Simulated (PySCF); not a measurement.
CClFSi: geometry relaxation

- system: CClFSi
- method: RKS PBE-D4/def2-SVP, density fitting (PySCF 2.14.0)

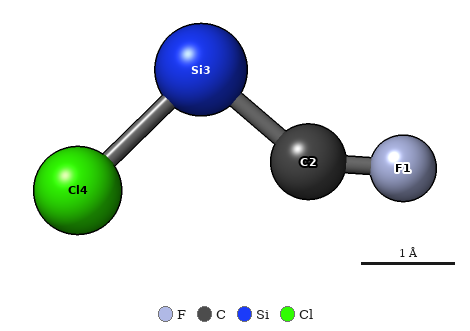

The starting structure (ball-and-stick view, seen on its broad side; atoms are numbered from 1 in the order of the input). Bond lengths as drawn: Cl–Si 1.89 Å, C–F 1.03 Å and C–Si 1.53 Å.

## Input
```python
import json, numpy as np
from pyscf import gto, scf, dft, mp, cc
EV, BOHR = 27.211386245988, 0.529177210903
mol = gto.M(atom="""
F 0.690930 -0.656023 1.409083
C 0.214364 -0.278737 0.578611
Si 0.456737 0.457028 -0.744420
Cl -1.362031 0.477732 -1.243274
""", basis="def2-svp", charge=0, spin=0, max_memory=4335, verbose=0)
def mean_field(mol, dm=None):
    mf = dft.RKS(mol, xc="pbe").density_fit()
    mf.conv_tol = 1e-9; mf.grids.level = 4
    mf.kernel(dm0=dm)
    if not mf.converged: mf = mf.newton().run(mf.mo_coeff, mf.mo_occ)
    assert mf.converged
    return mf
def d4(mol):
    from pyscf.dispersion.dftd4 import DFTD4Dispersion
    real = gto.M(atom=[(mol.atom_pure_symbol(i), mol.atom_coord(i)) for i in range(4)], unit='B', charge=mol.charge, spin=None, basis='def2-svp', verbose=0)
    r = DFTD4Dispersion(real, xc="pbe", atm=True).get_dispersion(grad=True); return r["energy"], r["gradient"]
def energy_and_gradient(mol, dm=None):
    mf = mean_field(mol, dm); e, g = d4(mol)
    return mf, (mf.e_tot + e) * EV, (mf.nuc_grad_method().kernel()[:4] + g) * EV / BOHR
out = {}
# rational-function steps on a BFGS-updated Hessian; the first Hessian (eV/A^2) comes from GFN2-xTB
H = np.load("h0.npy"); x = mol.atom_coords(unit="A").ravel(); dm = old = None; trust = 0.2; steps = []
for it in range(90):
    mol.set_geom_(x.reshape(-1, 3), unit="A"); mf, e, g = energy_and_gradient(mol, dm); g = g.ravel(); dm = mf.make_rdm1()
    print(f"relax step {it + 1}: E = {e:.6f} eV, largest force component {abs(g).max():.4f} eV/A", flush=True); steps.append([e, x.reshape(-1, 3).tolist(), (-g).reshape(-1, 3).tolist()])
    if abs(g).max() < 0.03: out['converged'] = True; break
    if old is not None:
        s, z = x - old[0], g - old[1]
        if s @ z > 1e-8: H = H + np.outer(z, z) / (s @ z) - np.outer(H @ s, H @ s) / (s @ H @ s)
        trust = max(0.03, trust / 2) if e > old[2] + 1e-4 else min(0.35, trust * 1.3)
    w, V = np.linalg.eigh(H); w = np.maximum(abs(w), 0.08); f = V.T @ g; M = np.diag(np.append(w, 0.0)); M[-1, :-1] = M[:-1, -1] = f
    dx = V @ (-f / (w - np.linalg.eigvalsh(M)[0])); big = np.linalg.norm(dx.reshape(-1, 3), axis=1).max(); dx *= min(1, trust / big)
    old = (x, g, e); x = x + dx
out.update(energy=e, forces=steps[-1][2], positions=steps[-1][1], steps=steps)
out['s2'] = mf.spin_square()[0]; out['nelec'] = mol.nelec
print(f"Total energy {out['energy']:.6f} eV, <S^2> {out['s2']:.4f}")
json.dump(out, open("out.json", "w"), default=float)
```

Launch command:
```bash
OMP_NUM_THREADS=2 python run.py
```

## What the program printed
```
relax step 1: E = -24123.778555 eV, largest force component 27.4106 eV/A
relax step 2: E = -24127.114906 eV, largest force component 12.8924 eV/A
relax step 3: E = -24128.515428 eV, largest force component 5.1557 eV/A
relax step 4: E = -24128.512247 eV, largest force component 1.9242 eV/A
relax step 5: E = -24128.794550 eV, largest force component 2.1647 eV/A
relax step 6: E = -24128.939325 eV, largest force component 0.6107 eV/A
relax step 7: E = -24128.932386 eV, largest force component 0.9053 eV/A
relax step 8: E = -24128.950107 eV, largest force component 0.4825 eV/A
relax step 9: E = -24128.952779 eV, largest force component 0.3491 eV/A
relax step 10: E = -24128.955562 eV, largest force component 0.2065 eV/A
relax step 11: E = -24128.958400 eV, largest force component 0.1462 eV/A
relax step 12: E = -24128.964355 eV, largest force component 0.1660 eV/A
relax step 13: E = -24128.964848 eV, largest force component 0.2491 eV/A
relax step 14: E = -24128.965636 eV, largest force component 0.1218 eV/A
relax step 15: E = -24128.965951 eV, largest force component 0.1341 eV/A
relax step 16: E = -24128.966203 eV, largest force component 0.0981 eV/A
relax step 17: E = -24128.966313 eV, largest force component 0.0568 eV/A
relax step 18: E = -24128.966362 eV, largest force component 0.0218 eV/A
```

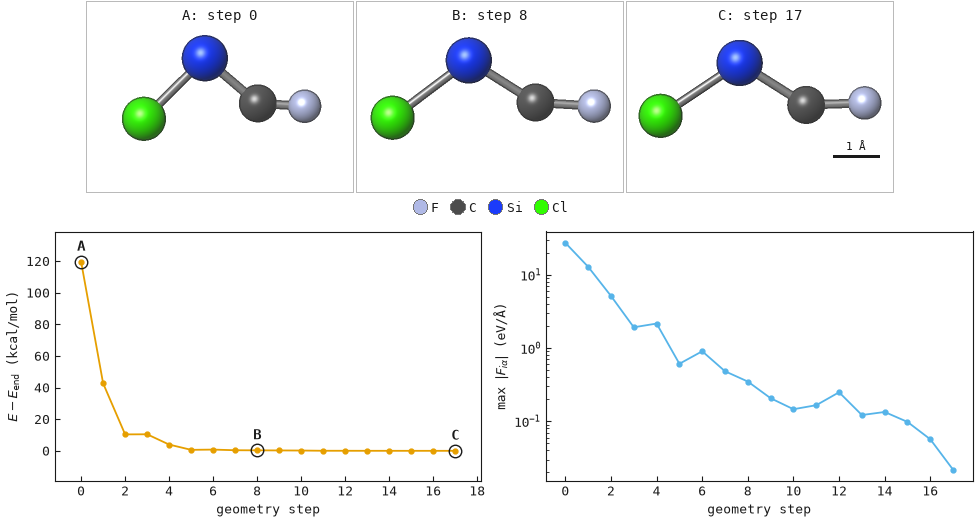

Frames of the relaxation (ball-and-stick view, seen on its broad side) above the curves, on which the letters mark them (the first geometry is step 0 here and step 1 in the log).

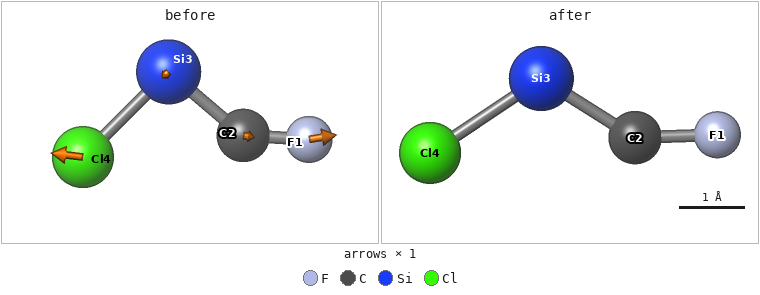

Before (left) and after (right) the relaxation, at one scale (ball-and-stick view, seen on its broad side). The orange arrows give the displacements, at true length. The largest move after the best rigid fit is that of Cl4, 0.52 Å. Largest moves by element: Cl 0.52 Å, F 0.45 Å, C 0.19 Å, Si 0.15 Å. Distances before and after: F1–C2 1.029 → 1.286 Å, Si3–Cl4 1.886 → 2.088 Å, C2–Si3 1.533 → 1.733 Å. Among the angles that change: C2–Si3–Cl4 94.6° → 113.9°, F1–C2–Si3 143.0° → 145.8°. Over 17 geometry steps the energy falls by 119.6 kcal/mol. The largest force component goes from 27 to 0.022 eV/Å. (Atoms are counted from 1 in the order of the input.)

```
Total energy -24128.966362 eV, <S^2> 0.0000
```

## Trajectory as extended XYZ (Å, eV, eV/Å), 18 frames, from step=1 to step=18
```
4
Properties=species:S:1:pos:R:3:forces:R:3 step=1 energy=-24123.77856
F     0.6909   -0.6560    1.4091   13.6646 -12.7307  27.4106
C     0.2144   -0.2787    0.5786  -12.2374   7.4587 -17.1307
Si    0.4567    0.4570   -0.7444    5.4698   4.4144  -6.9226
Cl   -1.3620    0.4777   -1.2433   -6.8967   0.8570  -3.3570
4
Properties=species:S:1:pos:R:3:forces:R:3 step=2 energy=-24127.11491
F     0.7749   -0.7120    1.5356    6.3342  -6.0010  12.8924
C     0.2812   -0.2944    0.6249   -5.6136   2.6739  -6.4522
Si    0.3957    0.4543   -0.7546    2.4285   2.8326  -4.7153
Cl   -1.4517    0.5520   -1.4058   -3.1495   0.4935  -1.7252
4
Properties=species:S:1:pos:R:3:forces:R:3 step=3 energy=-24128.51543
F     0.8929   -0.7711    1.6758    3.1081  -2.3243   5.1557
C     0.3828   -0.3199    0.6980   -3.3801   1.4146  -3.5167
Si    0.2688    0.4438   -0.7668    1.6602   0.8046  -1.0926
Cl   -1.5449    0.6466   -1.6073   -1.3883   0.1036  -0.5467
4
Properties=species:S:1:pos:R:3:forces:R:3 step=4 energy=-24128.51225
F     0.7831   -0.7724    1.6489   -0.9246  -0.0922  -0.0630
C     0.2022   -0.2889    0.5933    1.9242  -0.6732   1.7532
Si    0.5859    0.5294   -0.8468   -1.6592   0.4814  -1.3252
Cl   -1.5716    0.5306   -1.3959    0.6591   0.2833  -0.3653
4
Properties=species:S:1:pos:R:3:forces:R:3 step=5 energy=-24128.79455
F     0.8466   -0.8024    1.7205   -0.7725   0.4123  -0.9720
C     0.2654   -0.3110    0.6502    1.1556  -0.9968   2.1647
Si    0.4787    0.5042   -0.8261   -1.3739   0.4893  -1.2673
Cl   -1.5912    0.6074   -1.5451    0.9908   0.0941   0.0743
4
Properties=species:S:1:pos:R:3:forces:R:3 step=6 energy=-24128.93932
F     1.0615   -0.7653    1.7012   -0.0966   0.3126  -0.6107
C     0.3959   -0.3135    0.6854   -0.1804  -0.2098   0.3464
Si    0.2608    0.4882   -0.8496    0.1939  -0.0762   0.1922
Cl   -1.7177    0.5863   -1.5381    0.0840  -0.0270   0.0714
4
Properties=species:S:1:pos:R:3:forces:R:3 step=7 energy=-24128.93239
F     0.8643   -0.8122    1.7387    0.3185  -0.1218   0.3078
C     0.3133   -0.3308    0.6943   -0.4169  -0.3598   0.5671
Si    0.3711    0.4724   -0.7952   -0.0505   0.4763  -0.9053
Cl   -1.5425    0.6624   -1.6445    0.1486   0.0041   0.0302
4
Properties=species:S:1:pos:R:3:forces:R:3 step=8 energy=-24128.95011
F     0.9717   -0.7890    1.7056    0.0821   0.0796  -0.1261
C     0.3486   -0.3247    0.6819   -0.1253  -0.2792   0.4825
Si    0.3226    0.4908   -0.8263   -0.0442   0.1806  -0.3445
Cl   -1.6364    0.6089   -1.5705    0.0881   0.0188  -0.0111
4
Properties=species:S:1:pos:R:3:forces:R:3 step=9 energy=-24128.95278
F     1.0721   -0.7812    1.6707   -0.0561   0.1906  -0.3491
C     0.3859   -0.3280    0.6758   -0.0387  -0.1197   0.1981
Si    0.2709    0.5287   -0.8307    0.0938  -0.0861   0.1769
Cl   -1.7081    0.5670   -1.5119    0.0020   0.0155  -0.0271
4
Properties=species:S:1:pos:R:3:forces:R:3 step=10 energy=-24128.95556
F     1.0381   -0.7644    1.6905    0.0466   0.1002  -0.1734
C     0.3704   -0.3209    0.6842   -0.1027  -0.1270   0.2065
Si    0.2934    0.4962   -0.8373    0.0737   0.0067   0.0087
Cl   -1.6745    0.5748   -1.5417   -0.0165   0.0201  -0.0424
4
Properties=species:S:1:pos:R:3:forces:R:3 step=11 energy=-24128.95840
F     1.0311   -0.7563    1.6965    0.0837   0.0436  -0.0575
C     0.3621   -0.3226    0.6896   -0.1041  -0.0950   0.1462
Si    0.3074    0.4933   -0.8317    0.0198   0.0285  -0.0466
Cl   -1.6487    0.5691   -1.5708    0.0014   0.0231  -0.0423
4
Properties=species:S:1:pos:R:3:forces:R:3 step=12 energy=-24128.96436
F     1.0243   -0.7082    1.7285    0.1493  -0.0626   0.1660
C     0.3397   -0.3178    0.7189   -0.1429   0.0415  -0.1185
Si    0.3377    0.4458   -0.8336   -0.0613   0.0136  -0.0469
Cl   -1.5811    0.5670   -1.6627    0.0551   0.0076  -0.0006
4
Properties=species:S:1:pos:R:3:forces:R:3 step=13 energy=-24128.96485
F     1.0318   -0.6409    1.7608    0.0457  -0.0282   0.0481
C     0.3290   -0.2954    0.7428   -0.0373   0.1178  -0.2491
Si    0.3468    0.3729   -0.8655   -0.0607  -0.0848   0.1901
Cl   -1.5644    0.5535   -1.6988    0.0530  -0.0050   0.0113
4
Properties=species:S:1:pos:R:3:forces:R:3 step=14 energy=-24128.96564
F     1.0312   -0.6687    1.7506    0.0531  -0.0322   0.0828
C     0.3284   -0.3130    0.7368   -0.0454   0.0499  -0.1142
Si    0.3385    0.4476   -0.8214   -0.1218  -0.0146  -0.0187
Cl   -1.5514    0.5239   -1.7260    0.1143  -0.0031   0.0504
4
Properties=species:S:1:pos:R:3:forces:R:3 step=15 energy=-24128.96595
F     1.0443   -0.6915    1.7329    0.0861  -0.0389   0.1006
C     0.3382   -0.3187    0.7285   -0.0840   0.0569  -0.1341
Si    0.3313    0.4467   -0.8269    0.0086  -0.0227   0.0485
Cl   -1.5681    0.5530   -1.6877   -0.0105   0.0046  -0.0149
4
Properties=species:S:1:pos:R:3:forces:R:3 step=16 energy=-24128.96620
F     1.0464   -0.6824    1.7394    0.0427  -0.0214   0.0515
C     0.3359   -0.3175    0.7332   -0.0399   0.0460  -0.0981
Si    0.3322    0.4459   -0.8239   -0.0101  -0.0263   0.0494
Cl   -1.5613    0.5436   -1.7008    0.0076   0.0016  -0.0025
4
Properties=species:S:1:pos:R:3:forces:R:3 step=17 energy=-24128.96631
F     1.0486   -0.6826    1.7435    0.0124  -0.0084   0.0154
C     0.3352   -0.3193    0.7373   -0.0125   0.0298  -0.0568
Si    0.3333    0.4488   -0.8171   -0.0125  -0.0206   0.0367
Cl   -1.5536    0.5429   -1.7087    0.0129  -0.0009   0.0051
4
Properties=species:S:1:pos:R:3:forces:R:3 step=18 energy=-24128.96636
F     1.0505   -0.6915    1.7432   -0.0002  -0.0024  -0.0005
C     0.3363   -0.3234    0.7387   -0.0005   0.0140  -0.0218
Si    0.3346    0.4531   -0.8104   -0.0053  -0.0109   0.0194
Cl   -1.5494    0.5506   -1.7062    0.0063  -0.0010   0.0033
```

## Results in brief

```json
{"quantity": "outcome", "value": "converged"}
{"quantity": "total energy", "value": "−24128.9664 eV"}
{"quantity": "largest force (length of the vector) at the end", "value": "0.026 eV/Å"}
{"quantity": "hardware", "value": "2 threads of Arm Neoverse V1, 23 GiB of memory available, shared host"}
{"quantity": "wall time", "value": "66 s (CPU time 2 min)"}
{"quantity": "peak memory", "value": "0.66 GiB"}
```
